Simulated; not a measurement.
## Geometry relaxation, with input and output: Fe$_{2}$C (part 1 of 2)

- system: Fe$_{2}$C (P-31m, 9 atoms in the cell)
- method: DFT PBE, scalar-relativistic, plane waves, PAW, spin-polarised

The structure was built on a prototype by a generator; it need not be a known phase. Figures and captions count atoms from 1; the log counts them from 0 in places.

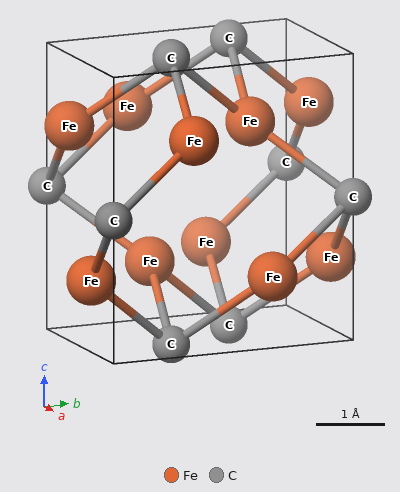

**Figure 1.** The starting structure (ball-and-stick view of the cell of the calculation, seen slightly off an axis).

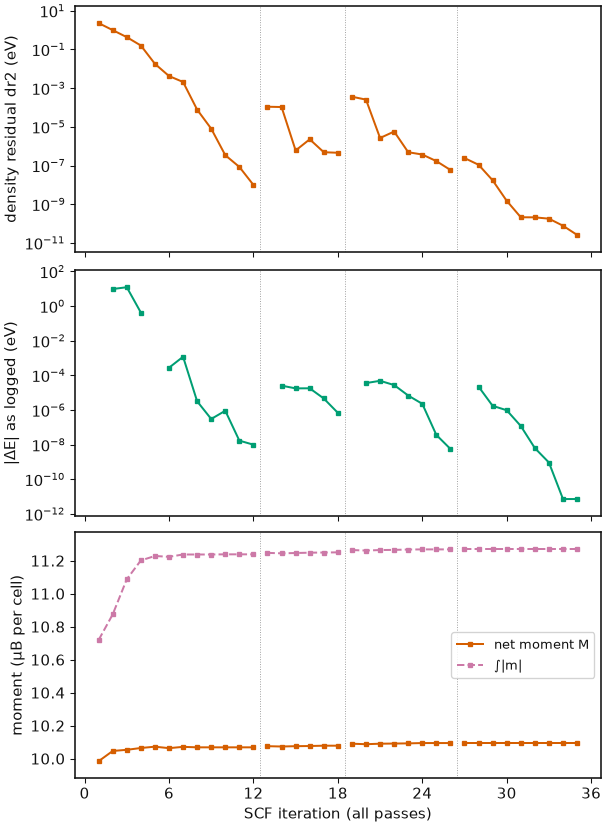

**Figure 2.** Convergence of the self-consistent field: density residual dr2, size of the energy change and magnetic moment against the SCF iteration. The dotted lines part the SCF passes of the relaxation: geometry steps, rejected trials and re-solves on a re-selected basis. The passes take 12, 6, 8 and 9 iterations. The net moment goes from 10.0 to 10.1 μB per cell.

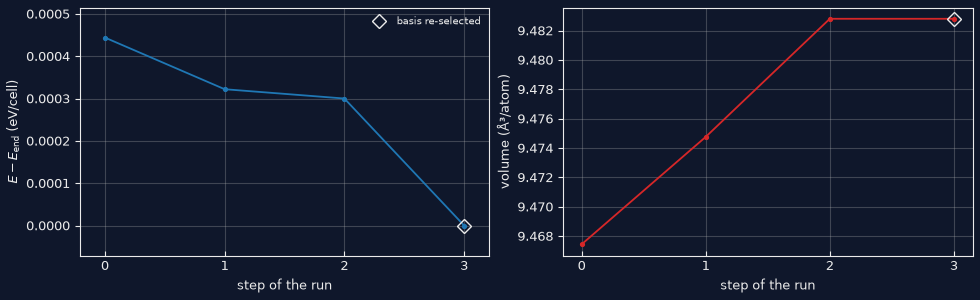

**Figure 3.** Progress of the relaxation, step by step (the first geometry is step 0 here and step 1 in the log). After 2 geometry steps the energy has fallen by 0.1 meV per cell of the calculation. The largest force component goes from 0.029 to 0.0036 eV/Å. The pressure goes from 0.46 to 0.00 GPa. The atoms keep their places relative to the cell (all moves are under 0.005 Å). Cell: a = b 4.791 → 4.795 Å (+0.1 %), c 4.287 → 4.286 Å (0.0 %). Volume +0.2 %. The space group stays P-31m (No. 162). A last SCF at the same geometry on a re-selected plane-wave basis shifts the energy by −0.3 meV per cell of the calculation.

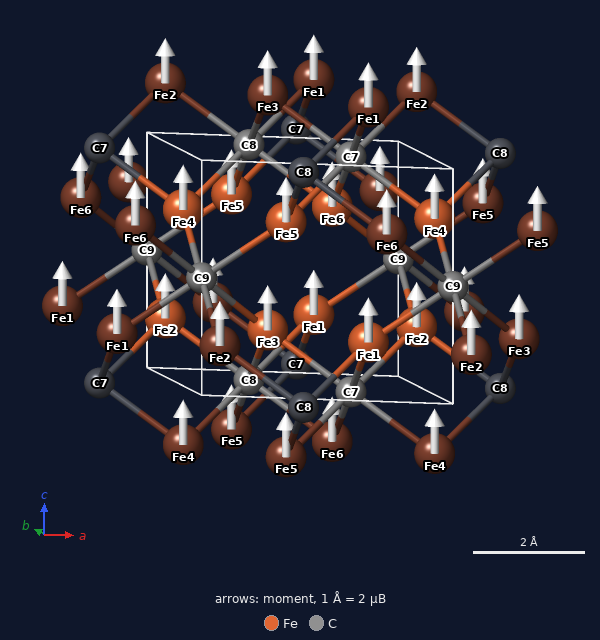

**Figure 4.** Magnetic moments of the sites as white arrows (ball-and-stick view of the cell of the calculation, seen slightly off an axis; neighbours outside the cell are drawn fainter; atoms are numbered from 1 in the order of the input); small moments hardly show. The run is collinear, so the axis drawn is arbitrary. Site moments: all 6 Fe atoms (1.64 μB); C7, C8 (−0.12 μB); C9 (−0.11 μB). They are counted near the atoms and needn't add up to the moment of the cell.

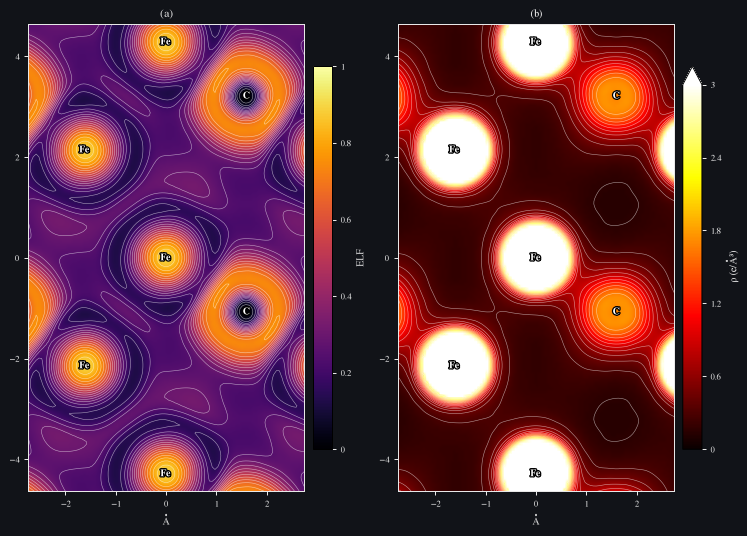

**Figure 5.** (a) ELF; (b) valence electron density on the (010) plane of the conventional cell. Atoms in the plane: Fe and C. Fe–C (1.92 Å): the density is about 0.82 e/Å³ at the midpoint; the ELF is about 0.30 at the midpoint (no shared pair; the contact is polar). Away from the nuclei the density in this plane falls to 0.13 e/Å³ at its lowest. The strong features right at Fe lie inside the PAW spheres (semicore, d or f shells) and say nothing about bonding. Core electrons are frozen (PAW), so the fields are smoothed inside the atomic spheres.

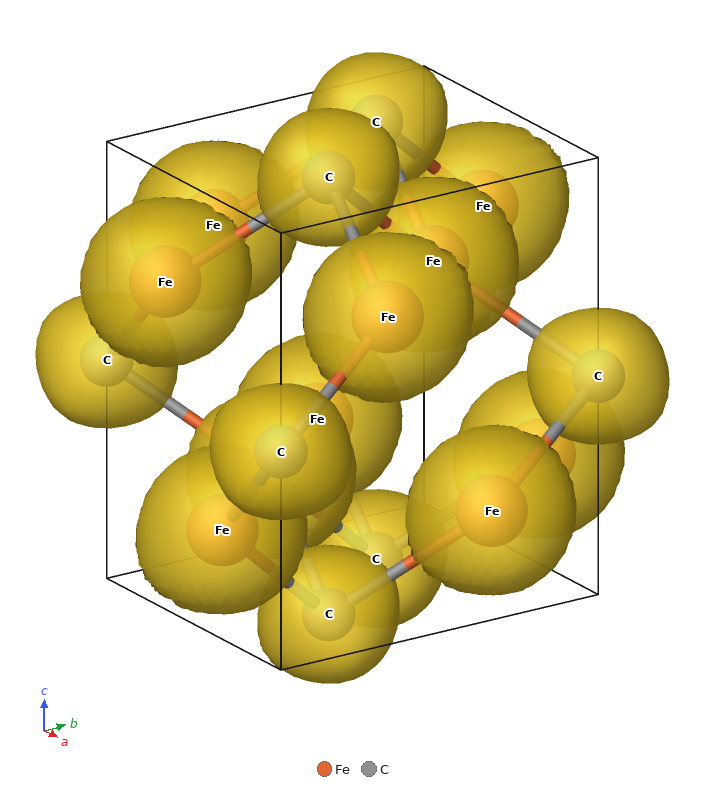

**Figure 6.** Isosurface of the valence pseudo-density at 1 e/Å³ (yellow), seen slightly off an axis. Sticks mark near contacts. The outline is the cell set on symmetry axes. At this value the density breaks into separate islands; it holds about 75 % of the electrons treated as valence (semicore included). It is pinched off along the Fe–C (1.92 Å) contacts. On the grid the lowest density along these lines, outside the cores, is 0.81 e/Å³ (Fe–C, 1.92 Å).

The input that produced these results follows, with the program's output.

### The input
```yaml
crystal:
  lattice:
    - [4.7907220322, 0.0, 0.0]
    - [-2.3953610161, 4.1488869823, 0.0]
    - [0.0, 0.0, 4.2868898085]
  atoms:
    - { symbol: Fe, position: [0.6640799852, 0.0, 0.2495713135], spin: 1.77 }
    - { symbol: Fe, position: [0.0, 0.6640799852, 0.2495713135], spin: 1.77 }
    - { symbol: Fe, position: [0.3359200148, 0.3359200148, 0.2495713135], spin: 1.77 }
    - { symbol: Fe, position: [0.0, 0.3359200148, 0.7504286865], spin: 1.77 }
    - { symbol: Fe, position: [0.3359200148, 0.0, 0.7504286865], spin: 1.77 }
    - { symbol: Fe, position: [0.6640799852, 0.6640799852, 0.7504286865], spin: 1.77 }
    - { symbol: C, position: [0.6666666667, 0.3333333333, 0.0], spin: -0.13 }
    - { symbol: C, position: [0.3333333333, 0.6666666667, 0.0], spin: -0.13 }
    - { symbol: C, position: [0.0, 0.0, 0.5], spin: -0.12 }
basis:
  ecutwfc: 420
kpoints:
  mp_grid: { grid: [9, 9, 8] }
hamiltonian:
  xc: pbe
scf:
  occupations: { method: gaussian, width: 0.1 }
output:
  forces: true
  stress: true
  eigenvalues: true
  populations: true
  write_density: true
  write_potential: true
  elf: true
  volumetric_format: npy
magnetization:
  spin_polarized: true
relax:
  adjacent_minimum: "off"
  f_tol: 0.005
  max_steps: 80
  cell: { stress_tol: 0.05 }
```

Run as:
```bash
dft run input.yaml --threads 2 --pin off --max-ram 5120MiB --backend cpu --events-out ev --progress --plain --runs-dir out
```

### The program's output
```
Engine: dft, x86_64-unknown-linux-gnu
Pseudopotentials: kind: paw
Pseudopotential: Fe, paw, valence charge 16, recommended cutoff 420 eV (normal), Fe.paw
Pseudopotential: C, paw, valence charge 4, recommended cutoff 420 eV (normal), C.paw
Functional definition: PBE
  parameter kappa = 0.804
  parameter beta = 0.06672455060314922
  exchange = pbe_x(kappa = kappa, mu = beta*pi^2/3)
  correlation = pbe_c(beta = beta)
Crystal: 9 atoms, lattice volume = 85.207 Å³
Basis set: ecut = 420 eV, 1659 PW (Γ), exchange–correlation on 72×72×60 points (8 copies of the dense FFT grid, shifted against one another)
Bands: 72, of which v1, the nominal top of the filled ones, is band 54 counted from 1 (53 counted from 0)
Symmetry: 12 space group operations
Space group: P-31m (ITA 162), of the structure as read, at distance tolerance 4.4e-5 Å
Magnetic group: BNS 162.73 (UNI 1303), of the structure as read, at distance tolerance 4.4e-5 Å
k-points: 81 of 648
Non-local potential: Fe, projectors of the file, l = 0: 3, l = 1: 2, l = 2: 3, l = 3: 1
Non-local potential: C, projectors of the file, l = 0: 2, l = 1: 2, l = 2: 1
PAW form: soft (Blöchl's): semilocal exchange-correlation on the pseudo side does not see the compensation charge
PAW one-centre angular grid: Fe, 590 points (default); XC on 64 Gauss nodes
PAW one-centre angular grid: C, 110 points (default); XC on 64 Gauss nodes
Initial density: superposition of atomic densities (chi_scale 0.1, normalization cell, long waves kept (reshape's long-wave potential 0.01 eV rms))
Starting moments: Σ|m| = 11 μB on 9 of 9 sites
Initial wavefunctions: pseudopotential atomic-orbital guess
Functional: x = pbe(κ = 0.804, μ = 0.2195149727645171), c = pbe(β = 0.06672455060314922)
iter 1 solved again at ethr=2.13e-3 eV; its pass at ethr=3.10e-3 eV (dr2=2.30e0 eV) is discarded
SCF iter   1: F=—  HF=-27612.786216 eV  |F-HF|=—  |Δ(HF+E_count)|=         —  Δρ=4.84e-2 (↑2.74e-2 ↓4.84e-2)  dr2=2.31e0  dr2_m=4.81e-1  M=9.986 μB ∫|m|=10.721 μB  β_m=0.30  ethr=2.13e-3  ⟨swp⟩=1.9  Hψ=48666  notcnv=0
Mixer restart at iter 1: flushing history
preconditioner: auto → Kerker (q_TF=auto, 2.838 Å⁻¹)  [metal: Δε(μ)=0.002 eV  Ē_g=7.861 eV  σ=0.100 eV  W_gap=0.01  n_scr=26 (ndim 8)  ℏωp=31.2 eV  f_vac=0.000  D(μ)=8.98/eV (n_scr^D=130)]
spin=Collinear: Kerker preconditioning applied to the charge; magnetization (m = ρ↑ − ρ↓) channel mixes plain (no charge-response kernel on spin).
SCF iter   2: F=—  HF=-27622.490669 eV  |F-HF|=—  |Δ(HF+E_count)|=    9.70e0  Δρ=3.15e-2 (↑2.34e-2 ↓3.15e-2)  dr2=1.00e0  dr2_m=3.46e-1  M=10.048 μB ∫|m|=10.876 μB  β_m=0.59  ethr=2.13e-3  ⟨swp⟩=2.0  Hψ=14402  notcnv=0
SCF iter   3: F=—  HF=-27634.783253 eV  |F-HF|=—  |Δ(HF+E_count)|=    1.23e1  Δρ=1.30e-2 (↑9.06e-3 ↓1.30e-2)  dr2=4.34e-1  dr2_m=2.85e-2  M=10.055 μB ∫|m|=11.089 μB  β_m=0.66  ethr=9.29e-4  ⟨swp⟩=3.0  Hψ=21682  notcnv=0  defer=518
SCF iter   4: F=—  HF=-27635.207480 eV  |F-HF|=—  |Δ(HF+E_count)|=   4.24e-1  Δρ=7.22e-3 (↑7.22e-3 ↓6.22e-3)  dr2=1.60e-1  dr2_m=1.31e-3  M=10.066 μB ∫|m|=11.203 μB  β_m=0.80  ethr=4.02e-4  ⟨swp⟩=2.0  Hψ=18702  notcnv=0  defer=1303
SCF iter   5: F=—  HF=-27635.219097 eV  |F-HF|=—  |Δ(HF+E_count)|=         —  Δρ=3.12e-3 (↑3.12e-3 ↓1.58e-3)  dr2=1.81e-2  dr2_m=1.18e-3  M=10.074 μB ∫|m|=11.230 μB  β_m=0.80  ethr=1.49e-4  ⟨swp⟩=2.0  Hψ=15063  notcnv=0  defer=1300
Mixer restart at iter 5: flushing history
SCF iter   6: F=—  HF=-27635.219373 eV  |F-HF|=—  |Δ(HF+E_count)|=   2.77e-4  Δρ=1.51e-3 (↑1.51e-3 ↓1.46e-3)  dr2=4.24e-3  dr2_m=3.07e-5  M=10.065 μB ∫|m|=11.225 μB  β_m=0.75  ethr=1.67e-5  ⟨swp⟩=2.6  Hψ=19885  notcnv=0  defer=1300
SCF iter   7: F=—  HF=-27635.218180 eV  |F-HF|=—  |Δ(HF+E_count)|=   1.19e-3  Δρ=1.04e-3 (↑1.04e-3 ↓6.06e-4)  dr2=2.09e-3  dr2_m=7.70e-5  M=10.073 μB ∫|m|=11.239 μB  β_m=0.74  ethr=3.93e-6  ⟨swp⟩=2.0  Hψ=20931  notcnv=0  defer=1300
SCF iter   8: F=—  HF=-27635.218176 eV  |F-HF|=—  |Δ(HF+E_count)|=   3.19e-6  Δρ=1.64e-4 (↑1.52e-4 ↓1.64e-4)  dr2=7.75e-5  dr2_m=2.07e-6  M=10.070 μB ∫|m|=11.239 μB  β_m=0.87  ethr=1.93e-6  ⟨swp⟩=2.1  Hψ=15353  notcnv=0  defer=1300
SCF iter   9: F=—  HF=-27635.218176 eV  |F-HF|=—  |Δ(HF+E_count)|=   3.05e-7  Δρ=5.40e-5 (↑4.69e-5 ↓5.40e-5)  dr2=8.05e-6  dr2_m=7.58e-8  M=10.070 μB ∫|m|=11.239 μB  β_m=0.93  ethr=7.18e-8  ⟨swp⟩=2.0  Hψ=15571  notcnv=0  defer=1300
SCF iter  10: F=—  HF=-27635.218175 eV  |F-HF|=—  |Δ(HF+E_count)|=   9.10e-7  Δρ=1.09e-5 (↑1.09e-5 ↓1.02e-5)  dr2=3.44e-7  dr2_m=1.93e-9  M=10.070 μB ∫|m|=11.240 μB  β_m=0.97  ethr=7.46e-9  ⟨swp⟩=2.1  Hψ=15955  notcnv=0  defer=1300
SCF iter  11: F=—  HF=-27635.218175 eV  |F-HF|=—  |Δ(HF+E_count)|=   1.71e-8  Δρ=5.89e-6 (↑5.70e-6 ↓5.89e-6)  dr2=8.51e-8  dr2_m=1.63e-10  M=10.070 μB ∫|m|=11.240 μB  β_m=0.98  ethr=3.18e-10  ⟨swp⟩=2.1  Hψ=15471  notcnv=0  defer=1300
SCF iter  12: F=-27635.218175 eV  HF=-27635.218175 eV  |F-HF|=7.67e-9  |Δ(HF+E_count)|=   1.00e-8  Δρ=2.08e-6 (↑1.71e-6 ↓2.08e-6)  dr2=1.00e-8  dr2_m=7.03e-11  M=10.070 μB ∫|m|=11.240 μB  ethr=7.88e-11  ⟨swp⟩=11.6  Hψ=78496  notcnv=0
SCF 1 converged in 12 iterations: F = -27635.218175 eV  dr2 = 1.00e-8
  greatest PAW one-centre occupation: 1.001 electrons in one spin orbital (limit 2), on the Fe atom at site 5 (counted from 0), in its partial waves of l = 1
relax step   1: F+E_penalty+E_count = -27635.21817516 eV  Δ(F+E_penalty+E_count) = +0.000e0 eV  max|allowed force component| = 2.921e-2 eV/Å  Δτ_max = 0.0000 Å  P = +0.459 GPa  Ω = 85.207 Å³  (12 SCF iters, dr2 threshold 1.00e-7 eV, accepted)
Crystal: 9 atoms, lattice volume = 85.273 Å³
Initial density: handed on by an earlier stage of this run
Starting moments: Σ|m| = 11 μB on 9 of 9 sites; this step starts from the density that it was given
Initial wavefunctions: those handed on with the density
iter 1 solved again at ethr=1.04e-7 eV; its pass at ethr=3.10e-3 eV (dr2=1.13e-4 eV) is discarded
SCF iter   1: F=—  HF=-27635.218266 eV  |F-HF|=—  |Δ(HF+E_count)|=         —  Δρ=3.03e-4 (↑3.03e-4 ↓1.43e-4)  dr2=1.10e-4  dr2_m=1.97e-5  M=10.077 μB ∫|m|=11.249 μB  β_m=0.65  ethr=1.04e-7  ⟨swp⟩=2.1  Hψ=40600  notcnv=0
preconditioner: auto → none  [metal: Δε(μ)=0.003 eV  Ē_g=7.713 eV  σ=0.100 eV  W_gap=0.02  n_scr=8 (ndim 8)  ℏωp=31.1 eV  f_vac=0.000  D(μ)=8.48/eV (n_scr^D=106)]
SCF iter   2: F=—  HF=-27635.218292 eV  |F-HF|=—  |Δ(HF+E_count)|=   2.56e-5  Δρ=2.08e-4 (↑2.08e-4 ↓1.92e-4)  dr2=1.06e-4  dr2_m=9.10e-7  M=10.075 μB ∫|m|=11.246 μB  β_m=0.34  ethr=1.02e-7  ⟨swp⟩=2.4  Hψ=20101  notcnv=0
SCF iter   3: F=—  HF=-27635.218274 eV  |F-HF|=—  |Δ(HF+E_count)|=   1.78e-5  Δρ=7.72e-5 (↑6.98e-5 ↓7.72e-5)  dr2=6.02e-7  dr2_m=3.68e-6  M=10.077 μB ∫|m|=11.248 μB  β_m=0.56  ethr=9.83e-8  ⟨swp⟩=2.0  Hψ=16240  notcnv=0
SCF iter   4: F=—  HF=-27635.218292 eV  |F-HF|=—  |Δ(HF+E_count)|=   1.80e-5  Δρ=5.49e-5 (↑1.34e-5 ↓5.49e-5)  dr2=2.28e-6  dr2_m=6.78e-7  M=10.078 μB ∫|m|=11.250 μB  β_m=0.62  ethr=5.57e-10  ⟨swp⟩=2.0  Hψ=20561  notcnv=0
SCF iter   5: F=—  HF=-27635.218297 eV  |F-HF|=—  |Δ(HF+E_count)|=   4.64e-6  Δρ=2.00e-5 (↑1.76e-5 ↓2.00e-5)  dr2=4.90e-7  dr2_m=2.15e-7  M=10.080 μB ∫|m|=11.251 μB  β_m=0.68  ethr=5.57e-10  ⟨swp⟩=2.4  Hψ=20731  notcnv=0
SCF iter   6: F=-27635.218297 eV  HF=-27635.218297 eV  |F-HF|=3.82e-7  |Δ(HF+E_count)|=   6.90e-7  Δρ=1.22e-5 (↑1.16e-5 ↓1.22e-5)  dr2=4.59e-7  dr2_m=1.47e-8  M=10.080 μB ∫|m|=11.252 μB  ethr=4.54e-10  ⟨swp⟩=6.0  Hψ=74857  notcnv=0
SCF 2 converged in 6 iterations: F = -27635.218297 eV  dr2 = 4.59e-7
relax step   2: F+E_penalty+E_count = -27635.21829683 eV  Δ(F+E_penalty+E_count) = -1.217e-4 eV  max|allowed force component| = 1.924e-2 eV/Å  Δτ_max = 0.0007 Å  P = +0.250 GPa  Ω = 85.273 Å³  energy of the carried Pulay correction = -1.216e-4 eV  (6 SCF iters, dr2 threshold 5.98e-7 eV, accepted)
Crystal: 9 atoms, lattice volume = 85.345 Å³
iter 1 solved again at ethr=3.50e-7 eV; its pass at ethr=3.10e-3 eV (dr2=3.78e-4 eV) is discarded
```

Time and hardware: the PBE cell relaxation behind this (9 atoms in its input) needed 54 s of wall time on 2 threads of AMD EPYC 9R45 (Zen 5), with a peak memory of 1 GiB. The host was shared with other jobs. The program was a development build.
